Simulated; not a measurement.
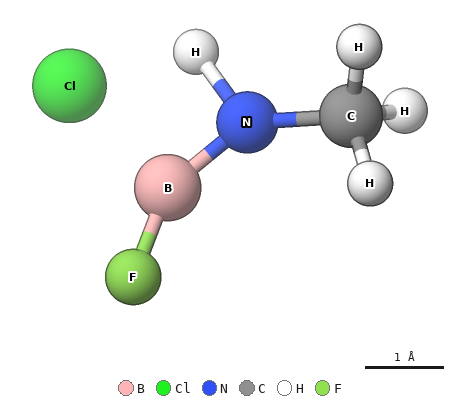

This is the input geometry for a constrained relaxation of CH4BClFN. A ball-and-stick model, seen at a tilt.

The reaction that was planned forms Cl2–H5 and breaks B1–Cl2, N3–H5 (atoms numbered from 1 in input order).

Theory: RKS PBE0-D4/def2-SVP.

Input file:
```yaml
crystal:
  periodic: [false, false, false]
  atoms:
    - {symbol: B, position_ang: [-0.949900, -0.727100, 0.640100]}
    - {symbol: Cl, position_ang: [-0.513300, -2.737000, -0.046500]}
    - {symbol: N, position_ang: [0.036600, -0.165500, -0.063900]}
    - {symbol: C, position_ang: [0.617600, 1.124000, -0.305600]}
    - {symbol: H, position_ang: [0.418000, -1.338900, -0.572500]}
    - {symbol: F, position_ang: [-1.932200, -0.526900, 1.464600]}
    - {symbol: H, position_ang: [1.646900, 1.138200, 0.061400]}
    - {symbol: H, position_ang: [0.050000, 1.906200, 0.200600]}
    - {symbol: H, position_ang: [0.626300, 1.326900, -1.378200]}
basis:
  gaussian: {orbitals: def2-SVP}
hamiltonian: {xc: pbe0, dispersion: d4}
relax: {f_tol: 0.08, max_steps: 120, escape_saddle: false, constraints: [{distance: [1, 4]}, {distance: [0, 1]}, {distance: [2, 4]}]}
```

What does the optimiser find from here?

Answer. The optimiser took 4 steps. The atom that moves furthest after the best rigid fit is H5 (0.070 Å). By element the largest moves are H 0.070 Å, Cl 0.066 Å, B 0.036 Å, F 0.034 Å, N 0.031 Å, C 0.009 Å. Among the contacts that change: Cl2–N3 2.630 → 2.692 Å, C4–H7 1.093 → 1.102 Å, B1–N3 1.336 → 1.344 Å, N3–C4 1.435 → 1.429 Å. Bond angles that change, for instance: C4–N3–H5 127.6° → 132.7°, B1–N3–H5 92.4° → 87.4°. The run took about 26 core-seconds on a shared host.

Final geometry:

```xyz
9

B    -0.9294   -0.7441    0.6154
Cl   -0.5531   -2.7827   -0.0204
N     0.0613   -0.1627   -0.0817
C     0.6233    1.1312   -0.3075
H     0.3782   -1.3788   -0.5308
F    -1.9163   -0.5360    1.4364
H     1.6648    1.1829    0.0502
H     0.0470    1.9081    0.2191
H     0.6243    1.3821   -1.3807
```

The end point in the same view:

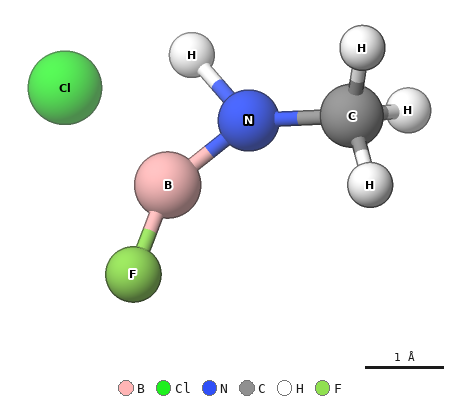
